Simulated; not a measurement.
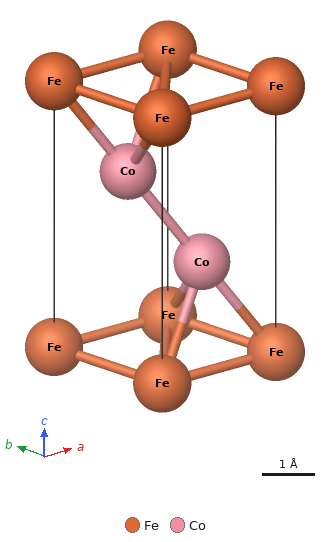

**Figure 1.** The input geometry (ball-and-stick view of the cell of the calculation, seen at an oblique angle).

**FeCo2: single-point calculation**

- system: FeCo2 (3 atoms in the cell)
- method: DFT PBE, scalar-relativistic, plane waves, PAW, spin-polarised

The structure was made by a generator, so it may or may not be a known phase. Figures and captions count atoms from 1; the log counts them from 0 in places.

Log:
```
Engine: dft, x86_64-unknown-linux-gnu
Pseudopotentials: kind: paw
Pseudopotential: Fe, paw, valence charge 16, recommended cutoff 420 eV (normal), Fe.paw
Pseudopotential: Co, paw, valence charge 17, recommended cutoff 420 eV (normal), Co.paw
Functional definition: PBE
  parameter kappa = 0.804
  parameter beta = 0.06672455060314922
  exchange = pbe_x(kappa = kappa, mu = beta*pi^2/3)
  correlation = pbe_c(beta = beta)
Crystal: 3 atoms, lattice volume = 32.255 Å³
Basis set: ecut = 420 eV, 591 PW (Γ), exchange–correlation on 36×36×90 points (8 copies of the dense FFT grid, shifted against one another)
Bands: 36, of which v1, the nominal top of the filled ones, is band 25 counted from 1 (24 counted from 0)
Symmetry: 12 space group operations
Space group: P-3m1 (ITA 164), of the structure as read, at distance tolerance 3.2e-5 Å
Magnetic group: BNS 164.85 (UNI 1315), of the structure as read, at distance tolerance 3.2e-5 Å
k-points: 24 of 144
Non-local potential: Fe, projectors of the file, l = 0: 3, l = 1: 2, l = 2: 3, l = 3: 1
Non-local potential: Co, projectors of the file, l = 0: 3, l = 1: 2, l = 2: 3, l = 3: 1
PAW form: soft (Blöchl's): semilocal exchange-correlation on the pseudo side does not see the compensation charge
PAW one-centre angular grid: Fe, 590 points (default); XC on 64 Gauss nodes
PAW one-centre angular grid: Co, 590 points (default); XC on 64 Gauss nodes
Initial density: superposition of atomic densities (chi_scale 0.1, normalization cell)
Starting moments: Σ|m| = 10 μB on 3 of 3 sites
Initial wavefunctions: pseudopotential atomic-orbital guess
Functional: x = pbe(κ = 0.804, μ = 0.2195149727645171), c = pbe(β = 0.06672455060314922)
iter 1 solved again at ethr=1.57e-3 eV; its pass at ethr=3.10e-3 eV (dr2=7.87e-1 eV) is discarded
SCF iter   1: F=—  HF=-14731.846837 eV  |F-HF|=—  |Δ(HF+E_count)|=         —  Δρ=1.43e-1 (↑1.43e-1 ↓9.30e-2)  dr2=7.88e-1  dr2_m=3.99e0  M=6.210 μB ∫|m|=6.524 μB  β_m=0.30  ethr=1.57e-3  ⟨swp⟩=1.2  Hψ=8310  notcnv=0
Mixer restart at iter 1: flushing history
preconditioner: auto → Kerker (q_TF=auto, 2.935 Å⁻¹)  [metal: Δε(μ)=0.006 eV  Ē_g=11.031 eV  σ=0.100 eV  W_gap=0.03  n_scr=10 (ndim 8)  ℏωp=33.3 eV  f_vac=0.000  D(μ)=2.79/eV (n_scr^D=36)]
spin=Collinear: Kerker preconditioning applied to the charge; magnetization (m = ρ↑ − ρ↓) channel mixes plain (no charge-response kernel on spin).
spin-set hold released at iteration 1 (the charge has settled, or the pull on large starting moments outlasts its swing): the magnetisation degrees of freedom join the quasi-Newton model from the next iteration; the mixer history was flushed
SCF iter   2: F=—  HF=-14732.191946 eV  |F-HF|=—  |Δ(HF+E_count)|=   3.45e-1  Δρ=9.42e-2 (↑9.42e-2 ↓7.93e-2)  dr2=1.73e-1  dr2_m=2.18e0  M=6.100 μB ∫|m|=6.442 μB  β_m=0.65  ethr=1.57e-3  ⟨swp⟩=2.0  Hψ=2222  notcnv=0
SCF iter   3: F=—  HF=-14733.373128 eV  |F-HF|=—  |Δ(HF+E_count)|=    1.18e0  Δρ=1.42e-1 (↑6.76e-2 ↓1.42e-1)  dr2=1.52e1  dr2_m=6.13e-1  M=5.796 μB ∫|m|=6.193 μB  β_m=0.45  ethr=3.47e-4  ⟨swp⟩=2.9  Hψ=3864  notcnv=0  defer=111  recentre
SCF iter   4: F=—  HF=-14732.681005 eV  |F-HF|=—  |Δ(HF+E_count)|=   6.92e-1  Δρ=2.34e-2 (↑2.34e-2 ↓2.29e-2)  dr2=4.91e-1  dr2_m=5.70e-2  M=5.658 μB ∫|m|=6.048 μB  β_m=0.42  ethr=3.47e-4  ⟨swp⟩=2.9  Hψ=3544  notcnv=0  defer=175
SCF iter   5: F=—  HF=-14732.665100 eV  |F-HF|=—  |Δ(HF+E_count)|=   1.59e-2  Δρ=6.14e-3 (↑5.17e-3 ↓6.14e-3)  dr2=1.77e-2  dr2_m=5.67e-3  M=5.701 μB ∫|m|=6.087 μB  β_m=0.63  ethr=3.47e-4  ⟨swp⟩=2.0  Hψ=2326  notcnv=0  defer=171
SCF iter   6: F=—  HF=-14732.666466 eV  |F-HF|=—  |Δ(HF+E_count)|=   1.37e-3  Δρ=4.95e-3 (↑1.29e-3 ↓4.95e-3)  dr2=1.69e-2  dr2_m=1.55e-3  M=5.717 μB ∫|m|=6.088 μB  β_m=0.61  ethr=3.54e-5  ⟨swp⟩=1.0  Hψ=1553  notcnv=0  defer=171
SCF iter   7: F=—  HF=-14732.666295 eV  |F-HF|=—  |Δ(HF+E_count)|=   1.70e-4  Δρ=2.49e-3 (↑2.01e-3 ↓2.49e-3)  dr2=1.75e-3  dr2_m=1.04e-3  M=5.683 μB ∫|m|=6.049 μB  β_m=0.80  ethr=3.38e-5  ⟨swp⟩=1.0  Hψ=1553  notcnv=0  defer=171
SCF iter   8: F=—  HF=-14732.666719 eV  |F-HF|=—  |Δ(HF+E_count)|=   4.23e-4  Δρ=2.32e-3 (↑1.22e-3 ↓2.32e-3)  dr2=3.37e-3  dr2_m=3.07e-4  M=5.676 μB ∫|m|=6.038 μB  β_m=0.90  ethr=3.50e-6  ⟨swp⟩=1.4  Hψ=1668  notcnv=0  defer=171
SCF iter   9: F=—  HF=-14732.666609 eV  |F-HF|=—  |Δ(HF+E_count)|=   1.10e-4  Δρ=9.39e-4 (↑7.31e-4 ↓9.39e-4)  dr2=1.22e-4  dr2_m=1.74e-4  M=5.666 μB ∫|m|=6.028 μB  β_m=0.83  ethr=3.50e-6  ⟨swp⟩=1.0  Hψ=1553  notcnv=0  defer=171
SCF iter  10: F=—  HF=-14732.666663 eV  |F-HF|=—  |Δ(HF+E_count)|=   5.43e-5  Δρ=6.17e-4 (↑6.17e-4 ↓4.49e-4)  dr2=3.25e-4  dr2_m=2.85e-5  M=5.656 μB ∫|m|=6.016 μB  β_m=0.92  ethr=2.43e-7  ⟨swp⟩=2.1  Hψ=2100  notcnv=0  defer=171
SCF iter  11: F=—  HF=-14732.666675 eV  |F-HF|=—  |Δ(HF+E_count)|=   1.19e-5  Δρ=1.98e-4 (↑1.98e-4 ↓1.38e-4)  dr2=1.13e-5  dr2_m=3.47e-6  M=5.656 μB ∫|m|=6.015 μB  β_m=0.81  ethr=2.43e-7  ⟨swp⟩=1.1  Hψ=1569  notcnv=0  defer=171
SCF iter  12: F=—  HF=-14732.666678 eV  |F-HF|=—  |Δ(HF+E_count)|=   2.80e-6  Δρ=4.90e-5 (↑2.58e-5 ↓4.90e-5)  dr2=6.49e-7  dr2_m=1.85e-7  M=5.655 μB ∫|m|=6.015 μB  β_m=0.90  ethr=2.26e-8  ⟨swp⟩=2.1  Hψ=2214  notcnv=0  defer=171
SCF iter  13: F=—  HF=-14732.666678 eV  |F-HF|=—  |Δ(HF+E_count)|=   1.09e-7  Δρ=1.88e-5 (↑1.88e-5 ↓1.41e-5)  dr2=1.59e-7  dr2_m=2.17e-8  M=5.655 μB ∫|m|=6.015 μB  β_m=0.95  ethr=1.30e-9  ⟨swp⟩=1.6  Hψ=2061  notcnv=0  defer=171
SCF iter  14: F=-14732.666678 eV  HF=-14732.666678 eV  |F-HF|=7.04e-8  |Δ(HF+E_count)|=   1.01e-8  Δρ=7.60e-6 (↑6.60e-6 ↓7.60e-6)  dr2=7.52e-8  dr2_m=1.84e-9  M=5.655 μB ∫|m|=6.015 μB  ethr=2.00e-10  ⟨swp⟩=8.5  Hψ=6904  notcnv=0
SCF 1 converged in 14 iterations: F = -14732.666678 eV  dr2 = 7.52e-8
  greatest PAW one-centre occupation: 1.002 electrons in one spin orbital (limit 2), on the Fe atom at site 0 (counted from 0), in its partial waves of l = 1
```

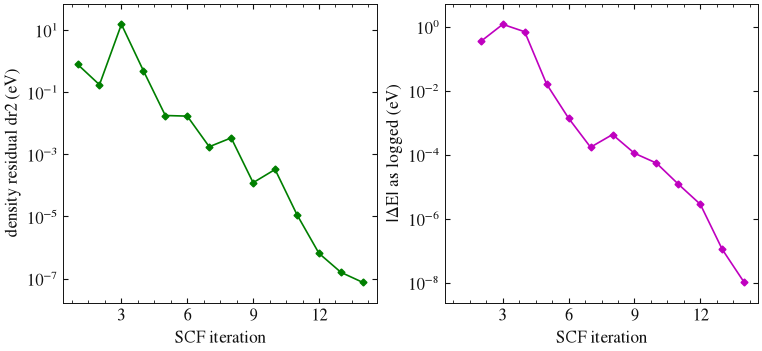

**Figure 2.** Convergence of the self-consistent field: density residual dr2 and size of the energy change against the SCF iteration. The residual falls unevenly and jumps up by a factor of two or more 2 times on the way down.

```
SCF converged after 14 iterations
Magnetization: 5.6551 μB (27.8276 up, 22.1724 down)
Absolute magnetization: 6.0157 μB (∫|ρ↑−ρ↓|, with the PAW one-centre terms)
Spin contamination: 0.0802 ħ² per cell (⟨S²⟩ above its minimum at these occupations)
Per-site moments (μB) at R_I (Å): [(2.3255780647989237, 1.02193333877694), (1.7397560204665077, 1.0219333387769403), (1.739756020466508, 1.02193333877694)]
Free energy (F): -14732.666678 eV
Harris-Foulkes:  -14732.666678 eV  (|F-HF|=7.04e-8)
Internal energy: -14732.653138 eV  (E = F + TS)
E sigma→0 (E₀):  -14732.659908 eV
Entropy (-TS):   -0.013540 eV (-4.513 meV/atom)
Fermi energy:    19.239532 eV
--- Per-component energies (eV) ---
  E_band       = -673.060576
  E_kinetic    = 1260.027815
  E_local      = -7647.110510  (includes V_loc(G=0)·N_el)
  E_nonlocal   = 1126.531728
  E_hartree    = 3213.421441
  E_xc         = -436.850761
  E_vxc        = -563.471959  (∫ρ·V_xc dr)
  E_paw        = -4396.666882  (= ΣΔE_a)
  E_vpaw       = -1275.878696  (= ΣTr[D̂ρ^β])
  E_aug_tail   = 0.001062  (compensation charges beyond the density's cutoff)
  E_ewald      = -7852.007032
  E_smearing   = -0.013540  (= −TS)
  E_closure    = 0.000000  (closes the sum)
  Σ components = -14732.666678   (vs F -14732.666678, Δ=0.00e0)
--- Forces (eV/Å), atoms counted from 1 ---
  atom   1  Fe    -0.00000000    -0.00000000     0.00000000
  atom   2  Co    -0.00000000     0.00000000    -0.36627067
  atom   3  Co     0.00000000    -0.00000000     0.36627067
  max |Σ_I F_I| component: 5.78e-19 eV/Å
--- Stress (GPa, compression-positive) ---
        6.994664      -0.000000       0.000000
       -0.000000       6.994664      -0.000000
        0.000000      -0.000000      11.990729
  P = ⅓ Tr σ = 8.6600 GPa (86.600 kbar)
--- Band table (eV; the first three rows and the last of 48) ---
  k-point 0 ↑: bands = ["-76.9075", "-76.8790", "-68.8624", "-40.1914", "-40.0384", "-40.0384", "-40.0284", "-40.0152", "-40.0152", "-34.9390", "-34.6788", "-34.6788", "10.1710", "13.4464", "13.5196", "16.5267", "16.5267", "16.5671", "16.5671", "16.6058", "16.7128", "16.8273", "16.8273", "16.8739", "17.7117", "17.7117", "18.1064", "18.1064", "18.4904", "18.4904", "30.2073", "30.5462", "41.1510", "41.6136", "41.9517", "44.3396"]
  k-point 1 ↑: bands = ["-76.9075", "-76.8790", "-68.8625", "-40.1930", "-40.0384", "-40.0384", "-40.0268", "-40.0152", "-40.0152", "-34.9391", "-34.6788", "-34.6788", "10.4502", "12.4176", "13.9347", "16.2853", "16.4545", "16.4545", "16.6135", "16.6430", "16.6430", "16.9126", "16.9126", "17.6441", "17.6441", "17.9144", "17.9144", "18.0517", "18.6639", "18.6639", "27.2430", "34.1304", "40.7241", "41.2803", "42.2526", "44.1063"]
  k-point 2 ↑: bands = ["-76.9075", "-76.8791", "-68.8625", "-40.1946", "-40.0385", "-40.0385", "-40.0251", "-40.0152", "-40.0152", "-34.9392", "-34.6788", "-34.6788", "11.1830", "11.3247", "14.0114", "16.3131", "16.4125", "16.4125", "16.4930", "16.7093", "16.7093", "16.9991", "16.9991", "17.5318", "17.5318", "17.8095", "17.8095", "18.7730", "18.7730", "18.9651", "25.7808", "37.9988", "38.1958", "40.5046", "42.7598", "43.1027"]
  k-point 23 ↓: bands = ["-74.7208", "-74.7208", "-66.0627", "-38.1438", "-38.1397", "-38.1397", "-38.0897", "-38.0031", "-38.0031", "-32.3305", "-32.3305", "-32.1314", "16.5329", "16.6000", "16.6000", "16.6713", "16.7369", "16.7369", "17.4177", "17.7307", "17.7307", "19.3790", "19.7882", "19.7882", "20.6570", "20.6570", "21.1075", "25.1972", "25.5740", "25.5740", "27.3558", "27.3558", "27.4674", "33.6336", "33.6336", "33.7439"]
--- Löwdin populations: 3 sites ---
  site symbol       q [e]    m [muB]
     0     Fe     15.8117     2.3872
     1     Co     16.7529     1.7238
     2     Co     16.7529     1.7238
  spilling = 0.013650 (of n_electrons = 50.000000)
```

File populations.tsv:
```
# site	symbol	l	j	q_up	q_dn
# orbitals = lowdin
# n_electrons = 50.000000
# spilling = 0.013650
0	Fe	0_3S	-	0.992326	0.992645
0	Fe	0_4S	-	0.454361	0.474955
0	Fe	1_3P	-	2.998433	2.997905
0	Fe	2_3D	-	4.654336	2.246787
1	Co	0_3S	-	0.993209	0.993456
1	Co	0_4S	-	0.453395	0.492199
1	Co	1_3P	-	2.998771	2.998459
1	Co	2_3D	-	4.792941	3.030448
2	Co	0_3S	-	0.993209	0.993456
2	Co	0_4S	-	0.453395	0.492199
2	Co	1_3P	-	2.998771	2.998459
2	Co	2_3D	-	4.792941	3.030448
```

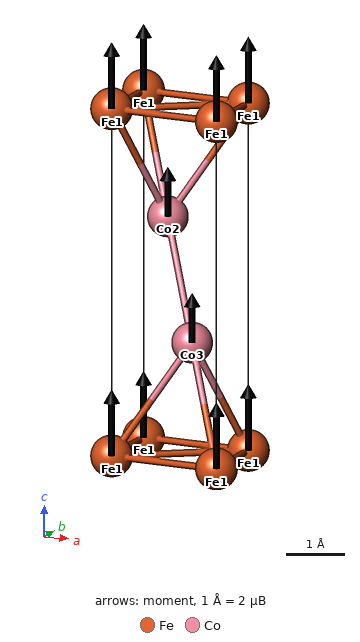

**Figure 3.** Magnetic moments of the sites as black arrows (ball-and-stick view of the cell of the calculation, seen slightly off an axis; atoms are numbered from 1 in the order of the input); small moments hardly show. The run is collinear, so the axis drawn is arbitrary. Site moments: Fe1 (2.33 μB); Co2, Co3 (1.74 μB). They are counted near the atoms and needn't add up to the moment of the cell.

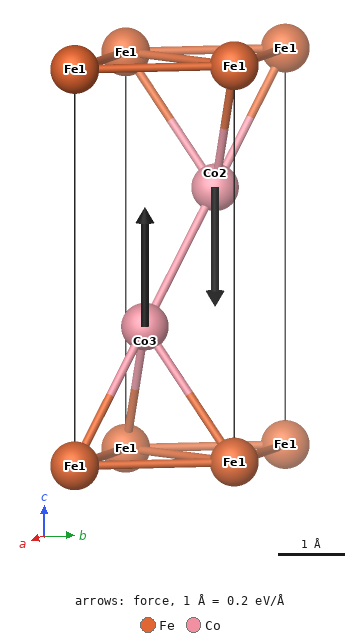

**Figure 4.** Forces on the atoms as black arrows (ball-and-stick view of the cell of the calculation, seen slightly off an axis; atoms are numbered from 1 in the order of the input). The largest act on Co2, Co3 (0.37 eV/Å). 

This output came from the following input.

Input file:
```yaml
crystal:
  lattice:
    - [2.47741417, 0.0, 0.0]
    - [-1.23870709, 2.14550361, 0.0]
    - [0.0, 0.0, 6.0684006]
  atoms:
    - { symbol: Fe, position: [0.0, 0.0, 0.0], spin: 4.0 }
    - { symbol: Co, position: [0.33333333, 0.66666667, 0.66666667], spin: 3.0 }
    - { symbol: Co, position: [0.66666667, 0.33333333, 0.33333333], spin: 3.0 }
basis:
  ecutwfc: 420
kpoints:
  mp_grid: { grid: [6, 6, 4] }
hamiltonian:
  xc: pbe
scf:
  occupations: { method: gaussian, width: 0.1 }
  lower_state_search: "off"
output:
  forces: true
  stress: true
  eigenvalues: true
  populations: true
magnetization:
  spin_polarized: true
```

Launched with:
```bash
dft run input.yaml --threads 1 --pin off --max-ram 2560MiB --backend cpu --events-out ev --progress --plain --runs-dir out
```

Key numbers:

- outcome: converged
- space group (tolerance 0.01 Å): P-3m1 (164)
- electrons treated: 50
- free energy: −14732.6667 eV
- Fermi energy: 19.240 eV
- gap on the k-point mesh: none (metallic)
- net moment of the cell: 5.66 μB
- integrated absolute moment: 6.02 μB
- pressure: 8.66 GPa
- largest force (length of the vector): 0.366 eV/Å
- hardware: 1 thread of Intel Xeon (Granite Rapids), 128 GiB of memory available, shared host
- wall time: 2.5 s
- peak memory: 0.38 GiB

The k-point mesh is coarse (a preliminary or cheap run), so energies and forces are approximate.
